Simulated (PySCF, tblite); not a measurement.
# CH5B: deprotonation, part 2 of 4

tblite 0.8.0 and PySCF 2.14.0. Atoms count from 0. The steps go on from the part before.

## Step 8: Vibrational analysis with GFN2-xTB

The job: settings as JSON, then the geometry in Å.

```
{"job": {"kind": "ir", "xc": "GFN2-xTB", "basis": "xTB"}, "charge": -1, "multiplicity": 1}
B      0.851271     0.093516    -0.029916
C     -0.539484    -0.127339    -0.298894
H      1.614301    -0.805465     0.299233
H      1.373744     1.197467    -0.110068
H     -1.046011    -1.100847    -0.238784
H     -1.254206     0.653528    -0.594288
```

Standard output:

```text
mode    cm-1     km/mol
  1     651.3     15.10
  2     687.8     61.97
  3     831.7    123.03
  4     855.1      0.00
  5    1000.7     48.01
  6    1144.5    113.96
  7    1388.2    195.91
  8    1568.3      0.16
  9    2039.6    823.89
 10    2161.6    614.27
 11    2801.7    529.73
 12    2846.2    240.74
ZPE 107.524  H(298)-E 118.635  G(298)-E 50.449 kJ/mol  S 228.70 J/(mol K)
```

Which atoms move in the most intense modes:

| cm⁻¹ | km/mol | atoms |
| --- | --- | --- |
| 688 | 62.0 | H4 26 %, H5 26 %, C1 24 %, B0 12 % |
| 832 | 123.0 | H3 30 %, H2 30 %, B0 16 %, H4 11 % |
| 1144 | 114.0 | H3 43 %, H2 43 %, C1 12 % |
| 1388 | 195.9 | B0 43 %, H5 18 %, H4 18 %, C1 11 % |
| 2040 | 823.9 | H2 46 %, H3 44 % |
| 2162 | 614.3 | H3 48 %, H2 46 % |
| 2802 | 529.7 | H4 46 %, H5 45 % |
| 2846 | 240.7 | H5 48 %, H4 47 % |

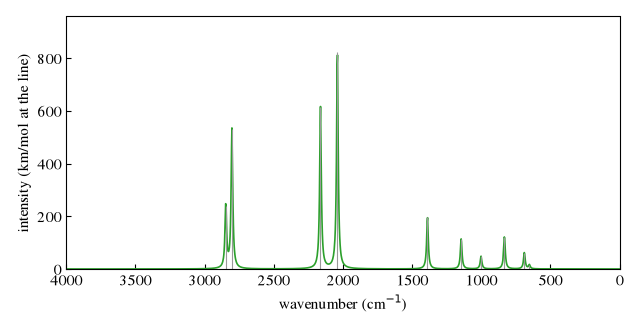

The infrared spectrum from these modes, unscaled. Lines are broadened to a width of 14 cm⁻¹ (Lorentzian).

## Step 9: Optimising the geometry at PBE0-D3(BJ)/ma-def2-SVP

This step treats CH₄B−, `B[CH2-]`.

The job, as its differences from that of step 8:

```diff
@@ -1,2 +1,2 @@
-{"job": {"kind": "ir", "xc": "GFN2-xTB", "basis": "xTB"}, "charge": -1, "multiplicity": 1}
+{"job": {"xc": "PBE0", "basis": "ma-def2-SVP", "d3": "d3bj", "grid": 1, "kind": "geom"}, "charge": -1, "multiplicity": 1}
 B      0.851271     0.093516    -0.029916
```

Standard output:

```text
step   0  E = -65.20687550  max force = 0.023532
step   1  E = -65.20786337  max force = 0.003237
step   2  E = -65.20787860  max force = 0.000320
step   3  E = -65.20787896  max force = 0.000027
optimisation converged
```

It took 1.9 s on 1 thread of INTEL XEON PLATINUM 8581C at 2.30GHz, shared host.

Along the way:

| step | energy from step 0 (eV) | largest force component (eV/Å) |
| --- | --- | --- |
| 0 | 0.0000 | 1.2101 |
| 1 | -0.0269 | 0.1665 |
| 2 | -0.0273 | 0.0165 |
| 3 | -0.0273 | 0.0014 |

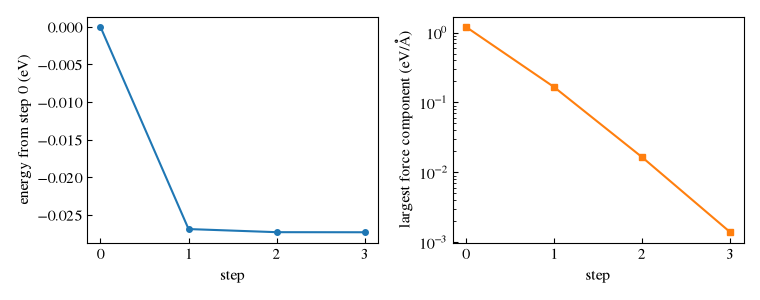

Energy and largest force along the relaxation.

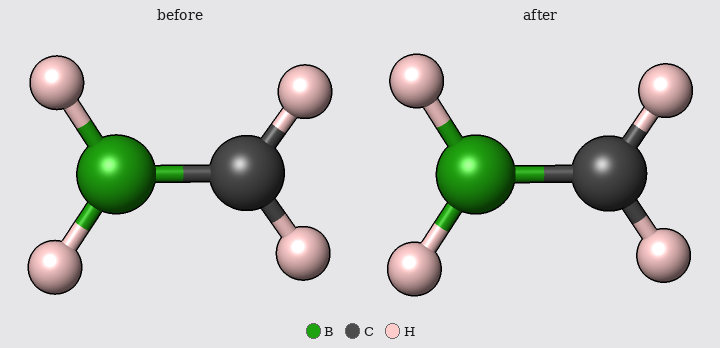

The geometry before (left) and after (right).

Distances of close pairs at the start and the end, largest changes first:

| bond | before (Å) | after (Å) | change (Å) |
| --- | --- | --- | --- |
| B0–C1 | 1.434 | 1.464 | +0.030 |
| B0–H3 | 1.224 | 1.239 | +0.015 |
| B0–H2 | 1.224 | 1.239 | +0.015 |
| C1–H5 | 1.099 | 1.103 | +0.004 |
| C1–H4 | 1.099 | 1.103 | +0.004 |

The next job starts from the end point, and lists it.

| at the end point | value |
| --- | --- |
| point group (found at 0.08 Å tolerance) | C2v |
| rotational constants (GHz, main isotopes) | 129.1, 25.467, 21.271 |

## Step 10: Harmonic vibrations (CH4B−, B[CH2-], multiplicity 1): PBE0-D3(BJ)/ma-def2-SVP

The job: settings as JSON, then the geometry in Å.

```
{"job": {"xc": "PBE0", "basis": "ma-def2-SVP", "d3": "d3bj", "grid": 2, "kind": "hessian"}, "charge": -1, "multiplicity": 1}
B      0.860853     0.093797    -0.029982
C     -0.560179    -0.128543    -0.300320
H      1.623618    -0.826283     0.297125
H      1.382256     1.214792    -0.112889
H     -1.046434    -1.115844    -0.233466
H     -1.257782     0.673686    -0.592715
```

Standard output:

```text
coarse grid: 4656 points
cycle   1  E = -65.0999288764  dE = -1.113e-01  |g| = 4.996e-01  |ddm| = 2.224e+00
cycle   2  E = -64.9794849502  dE =  1.204e-01  |g| = 7.769e-01  |ddm| = 1.522e+00
cycle   3  E = -65.1938946197  dE = -2.144e-01  |g| = 7.999e-02  |ddm| = 9.658e-01
cycle   4  E = -65.1954817160  dE = -1.587e-03  |g| = 4.415e-02  |ddm| = 1.440e-01
cycle   5  E = -65.1961440854  dE = -6.624e-04  |g| = 2.378e-03  |ddm| = 4.914e-02
cycle   6  E = -65.1961467737  dE = -2.688e-06  |g| = 2.585e-04  |ddm| = 5.508e-03
final grid: 43904 points
cycle   7  E = -65.2078785376  dE = -5.496e-06  |g| = 4.660e-03  |ddm| = 1.718e-02
cycle   8  E = -65.2078695974  dE =  8.940e-06  |g| = 7.207e-03  |ddm| = 1.041e-02
cycle   9  E = -65.2078852256  dE = -1.563e-05  |g| = 5.711e-04  |ddm| = 6.262e-03
cycle  10  E = -65.2078853432  dE = -1.176e-07  |g| = 4.248e-05  |ddm| = 7.426e-04
cycle  11  E = -65.2078853440  dE = -8.111e-10  |g| = 8.696e-06  |ddm| = 1.263e-04
cycle  12  E = -65.2078853440  dE = -3.155e-11  |g| = 1.401e-06  |ddm| = 2.469e-05
converged SCF energy = -65.2078853440

mode    cm-1
  1     623.6
  2     707.4
  3     850.7
  4     859.6
  5    1003.3
  6    1081.9
  7    1264.2
  8    1448.4
  9    2365.8
 10    2384.5
 11    3067.4
 12    3131.7
ZPE 112.382  H(298)-E 123.524  G(298)-E 55.180 kJ/mol  S 229.23 J/(mol K)
```

Run time: 13 s. Hardware: 1 thread of INTEL XEON PLATINUM 8581C at 2.30GHz, shared host; peak memory 0.69 GiB.

Zero-point energy 112.38 kJ/mol (xTB gave 107.52).

## Step 11: Single point (CH4B−, B[CH2-], multiplicity 1): M06-2X/ma-def2-TZVP

Geometry: PBE0-D3(BJ)/ma-def2-SVP.

The job: settings as JSON, then the geometry in Å.

```
{"job": {"kind": "sp", "xc": "M06-2X", "basis": "ma-def2-TZVP", "grid": 3}, "charge": -1, "multiplicity": 1}
B      0.860853     0.093797    -0.029982
C     -0.560179    -0.128543    -0.300320
H      1.623618    -0.826283     0.297125
H      1.382256     1.214792    -0.112889
H     -1.046434    -1.115844    -0.233466
H     -1.257782     0.673686    -0.592715
```

Standard output:

```text
coarse grid: 20248 points
cycle   1  E = -65.2534990764  dE = -7.163e-02  |g| = 4.655e-01  |ddm| = 1.534e+00
cycle   2  E = -65.2348290441  dE =  1.867e-02  |g| = 5.487e-01  |ddm| = 8.547e-01
cycle   3  E = -65.3296338988  dE = -9.480e-02  |g| = 5.400e-02  |ddm| = 4.434e-01
cycle   4  E = -65.3303788430  dE = -7.449e-04  |g| = 2.794e-02  |ddm| = 7.575e-02
cycle   5  E = -65.3306297014  dE = -2.509e-04  |g| = 1.249e-03  |ddm| = 2.817e-02
cycle   6  E = -65.3306309740  dE = -1.273e-06  |g| = 2.374e-04  |ddm| = 4.894e-03
final grid: 67400 points
cycle   7  E = -65.3308855755  dE = -3.639e-06  |g| = 9.042e-04  |ddm| = 5.984e-03
cycle   8  E = -65.3308855935  dE = -1.796e-08  |g| = 9.249e-04  |ddm| = 1.456e-03
cycle   9  E = -65.3308858226  dE = -2.292e-07  |g| = 1.301e-04  |ddm| = 5.660e-04
cycle  10  E = -65.3308858275  dE = -4.844e-09  |g| = 5.432e-05  |ddm| = 1.659e-04
converged SCF energy = -65.3308858275
```

Wall time 3 s (1 thread of INTEL XEON PLATINUM 8581C at 2.30GHz, shared host).

## Step 12: Single point (CH₄B radical): M06-2X/ma-def2-TZVP

Geometry: PBE0-D3(BJ)/ma-def2-SVP, that of another charge or spin state.

The job, as its differences from that of step 11:

```diff
@@ -1,2 +1,2 @@
-{"job": {"kind": "sp", "xc": "M06-2X", "basis": "ma-def2-TZVP", "grid": 3}, "charge": -1, "multiplicity": 1}
+{"job": {"kind": "sp", "xc": "M06-2X", "basis": "ma-def2-TZVP", "grid": 3}, "charge": 0, "multiplicity": 2}
 B      0.860853     0.093797    -0.029982
```

Standard output:

```text
final grid: 67400 points
cycle   1  E = -65.2367087707  dE = -2.692e-02  |g| = 2.218e-01  |ddm| = 3.865e-01
cycle   2  E = -65.2461174546  dE = -9.409e-03  |g| = 1.717e-01  |ddm| = 2.488e-01
cycle   3  E = -65.2619386979  dE = -1.582e-02  |g| = 1.039e-02  |ddm| = 1.101e-01
cycle   4  E = -65.2620074562  dE = -6.876e-05  |g| = 3.413e-03  |ddm| = 9.886e-03
cycle   5  E = -65.2620242268  dE = -1.677e-05  |g| = 1.023e-03  |ddm| = 6.026e-03
cycle   6  E = -65.2620260213  dE = -1.795e-06  |g| = 1.939e-04  |ddm| = 2.231e-03
cycle   7  E = -65.2620260930  dE = -7.169e-08  |g| = 4.275e-05  |ddm| = 4.485e-04
cycle   8  E = -65.2620260962  dE = -3.205e-09  |g| = 1.066e-05  |ddm| = 1.166e-04
converged SCF energy = -65.2620260962
```

It took 4.4 s on 1 thread of INTEL XEON PLATINUM 8581C at 2.30GHz, shared host.

## Step 13: Relaxing the molecule with GFN2-xTB

This step treats CH4B−.

The job: settings as JSON, then the geometry in Å.

```
{"job": {"kind": "relax", "xc": "GFN2-xTB", "basis": "xTB"}, "charge": -1, "multiplicity": 1}
B      0.891700     0.092900    -0.002500
C     -0.674400    -0.089100    -0.092600
H      1.388700     1.188500    -0.129700
H     -0.984200     0.076500     0.963500
H     -0.996800    -1.117600    -0.320200
H     -1.216600     0.649400    -0.674100
```

Standard output:

```text
step      E/eV     max force
  0    -146.89102    3.216
  1    -147.08312    2.109
  2    -147.23757    0.421
  3    -147.25083    0.346
  4    -147.25748    0.312
  5    -147.26295    0.252
  6    -147.26710    0.244
  7    -147.27044    0.259
  8    -147.27386    0.233
  9    -147.27722    0.150
 10    -147.27935    0.132
 11    -147.28028    0.107
 12    -147.28082    0.082
 13    -147.28119    0.055
 14    -147.28137    0.035
 15    -147.28145    0.032
 16    -147.28157    0.041
 17    -147.28184    0.067
 18    -147.28243    0.102
 19    -147.28353    0.131
 20    -147.28456    0.118
 21    -147.28535    0.100
 22    -147.28633    0.089
 23    -147.28670    0.077
 24    -147.28724    0.060
 25    -147.28752    0.046
 26    -147.28773    0.048
 27    -147.28791    0.063
 28    -147.28824    0.077
 29    -147.28877    0.073
 30    -147.28925    0.056
 31    -147.28916    0.047
 32    -147.28937    0.013
 33    -147.28938    0.010
```

Relaxation path: (not every step is listed)

| step | energy from step 0 (eV) | largest force (eV/Å) |
| --- | --- | --- |
| 0 | 0.0000 | 3.2155 |
| 1 | -0.1921 | 2.1090 |
| 2 | -0.3466 | 0.4212 |
| 3 | -0.3598 | 0.3460 |
| 4 | -0.3665 | 0.3122 |
| 5 | -0.3719 | 0.2520 |
| 6 | -0.3761 | 0.2438 |
| 7 | -0.3794 | 0.2589 |
| 8 | -0.3828 | 0.2330 |
| 10 | -0.3883 | 0.1322 |
| 12 | -0.3898 | 0.0823 |
| 14 | -0.3904 | 0.0352 |
| 16 | -0.3905 | 0.0412 |
| 18 | -0.3914 | 0.1019 |
| 20 | -0.3935 | 0.1179 |
| 22 | -0.3953 | 0.0891 |
| 24 | -0.3962 | 0.0600 |
| 26 | -0.3967 | 0.0479 |
| 28 | -0.3972 | 0.0769 |
| 29 | -0.3978 | 0.0732 |
| 30 | -0.3982 | 0.0563 |
| 31 | -0.3981 | 0.0471 |
| 32 | -0.3983 | 0.0133 |
| 33 | -0.3984 | 0.0097 |

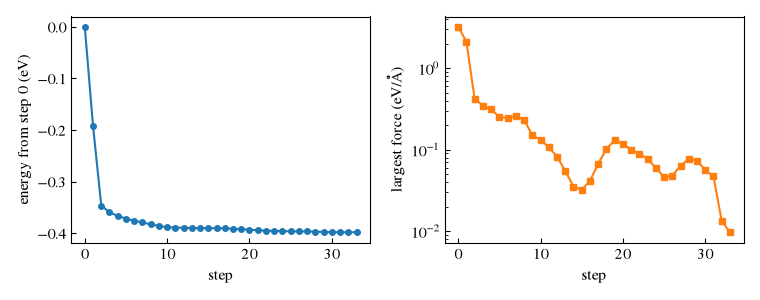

Energy and force, step by step.

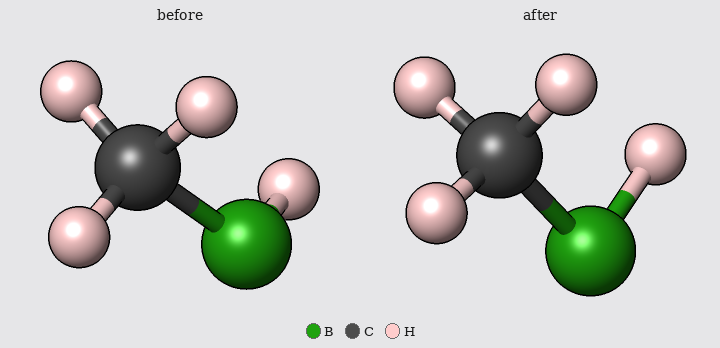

The geometry before (left) and after (right).

Close pairs (by a distance rule), those that changed most:

| bond | before (Å) | after (Å) | change (Å) |
| --- | --- | --- | --- |
| B0–H2 | 1.210 | 1.351 | +0.141 |
| B0–C1 | 1.579 | 1.649 | +0.070 |
| C1–H5 | 1.085 | 1.108 | +0.023 |
| C1–H4 | 1.102 | 1.112 | +0.011 |
| C1–H3 | 1.113 | 1.108 | -0.005 |

The end geometry stands in the next job.

## Step 14: Harmonic vibrations with GFN2-xTB

The job: settings as JSON, then the geometry in Å.

```
{"job": {"kind": "ir", "xc": "GFN2-xTB", "basis": "xTB"}, "charge": -1, "multiplicity": 1}
B      1.002249    -0.022417    -0.223035
C     -0.636413    -0.107032    -0.060038
H      1.259210     1.271425     0.069793
H     -0.968201     0.180011     0.957320
H     -1.093474    -1.104117    -0.245158
H     -1.155100     0.582664    -0.754535
```

Standard output:

```text
mode    cm-1     km/mol
  1     122.6      0.00
  2     629.5      6.86
  3     716.5     48.40
  4     800.8    103.27
  5    1058.6     88.74
  6    1172.7   1239.70
  7    1378.0     39.04
  8    1542.2     11.65
  9    1571.9     10.28
 10    2681.6    445.20
 11    2732.6    153.64
 12    2776.4    150.92
ZPE 102.780  H(298)-E 115.544  G(298)-E 41.625 kJ/mol  S 247.93 J/(mol K)
```

The strongest bands and the atoms that carry them (share of the mass-weighted mode):

| cm⁻¹ | km/mol | atoms |
| --- | --- | --- |
| 716 | 48.4 | H2 29 %, C1 18 %, B0 16 %, H3 15 % |
| 801 | 103.3 | B0 37 %, H4 29 %, C1 22 % |
| 1059 | 88.7 | H2 54 %, B0 17 %, C1 12 % |
| 1173 | 1239.7 | H2 85 % |
| 1378 | 39.0 | H5 28 %, H3 28 %, H4 23 %, C1 15 % |
| 2682 | 445.2 | H4 69 %, H3 13 %, H5 11 % |
| 2733 | 153.6 | H3 48 %, H5 43 % |
| 2776 | 150.9 | H5 40 %, H3 33 %, H4 25 % |

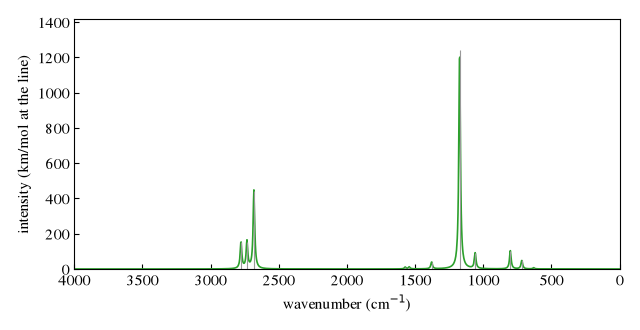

The infrared spectrum from these modes, unscaled. Lines are broadened to a width of 14 cm⁻¹ (Lorentzian).

## Step 15: Geometry optimisation at PBE0-D3(BJ)/ma-def2-SVP

This step treats CH₄B−.

The job, as its differences from that of step 14:

```diff
@@ -1,2 +1,2 @@
-{"job": {"kind": "ir", "xc": "GFN2-xTB", "basis": "xTB"}, "charge": -1, "multiplicity": 1}
+{"job": {"xc": "PBE0", "basis": "ma-def2-SVP", "d3": "d3bj", "grid": 1, "kind": "geom"}, "charge": -1, "multiplicity": 1}
 B      1.002249    -0.022417    -0.223035
```

Standard output:

```text
step   0  E = -65.11844136  max force = 0.022779
step   1  E = -65.11565012  max force = 0.048907
step   2  E = -65.12148400  max force = 0.007707
step   3  E = -65.12188574  max force = 0.001267
step   4  E = -65.12191778  max force = 0.000404
step   5  E = -65.12191888  max force = 0.000092
optimisation converged
```

Wall time 3.1 s (1 thread of INTEL XEON PLATINUM 8581C at 2.30GHz, shared host).

Relaxation path: (the energy doesn't fall at every step)

| step | energy from step 0 (eV) | largest force component (eV/Å) |
| --- | --- | --- |
| 0 | 0.0000 | 1.1713 |
| 1 | 0.0760 | 2.5149 |
| 2 | -0.0828 | 0.3963 |
| 3 | -0.0937 | 0.0652 |
| 4 | -0.0946 | 0.0208 |
| 5 | -0.0946 | 0.0047 |

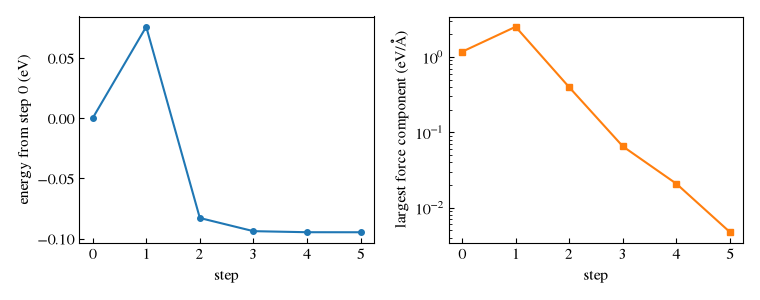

Energy and largest force along the relaxation.

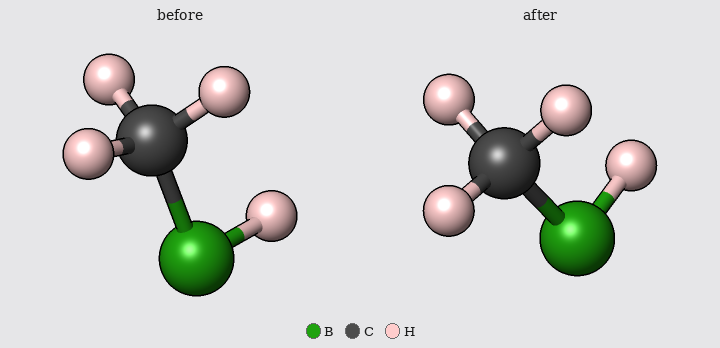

Before and after, at one scale.

Close pairs (by a distance rule), those that changed most:

| bond | before (Å) | after (Å) | change (Å) |
| --- | --- | --- | --- |
| B0–H2 | 1.351 | 1.254 | -0.097 |
| B0–C1 | 1.649 | 1.604 | -0.045 |
| C1–H4 | 1.112 | 1.100 | -0.012 |
| C1–H5 | 1.108 | 1.115 | +0.008 |
| C1–H3 | 1.108 | 1.116 | +0.008 |

The final coordinates are the input of the step that follows.

| at the end point | value |
| --- | --- |
| point group (found at 0.08 Å tolerance) | Cs |
| rotational constants (GHz, main isotopes) | 112.7, 23.138, 21.834 |

(Part 2 of 4 ends here.)

Hardware for the timed runs behind this: one thread of Intel Xeon Platinum 8581C. The machines were shared with other jobs.
